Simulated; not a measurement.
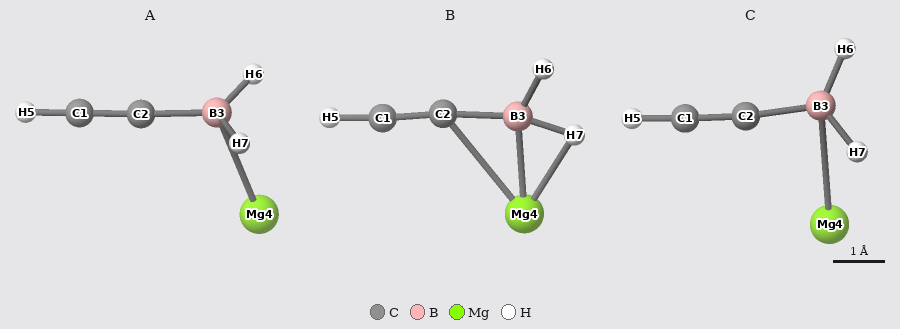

3 geometries from one relaxation of C2H3BMg, in shuffled order. A ball-and-stick model, seen at a tilt.

The run was meant to prepare an end point of a later path (hydrogen shift) calculation, from a guessed geometry; whether the relaxed structure still is that end point isn't judged here.

Computed with RKS B3LYP-D4/def2-SVP. Settings: no spin polarisation; force threshold 0.02 eV/Å; at most 50 steps.

### Order the frames from highest to lowest energy.

B, C, A. They are steps 0, 4, 10, at +279.8 kJ/mol, +27.9 kJ/mol relative to the last. The largest move after the best rigid fit is that of H7, 1.27 Å. By element the largest moves are H 1.27 Å, Mg 0.91 Å, C 0.18 Å, B 0.16 Å. Near-neighbour distances that change, for instance: Mg4–H7 2.047 → 2.939 Å, C2–Mg4 2.615 → 3.323 Å, B3–Mg4 2.107 → 2.700 Å, B3–H6 1.175 → 1.209 Å. Bond angles that change, for instance: Mg4–B3–H6 151.0° → 88.9°, C2–B3–H7 162.5° → 120.1°, H6–B3–H7 80.1° → 119.2°. Over 10 geometry steps the energy falls by 279.8 kJ/mol. Largest force component: 3.1 eV/Å at the start, 0.015 eV/Å at the end.

Cost: the B3LYP-D4/def2-SVP relaxation behind this (7 atoms in its input) took 22 s (wall time) on one thread of Intel Xeon 6975P-C (Granite Rapids), with a peak memory of 0.16 GiB. Command: `dft run input.yaml --threads 1 --pin off --max-ram 2048MiB --backend cpu --events-out ev --progress --plain --runs-dir out`. The host was shared with other jobs. The program was a development build.
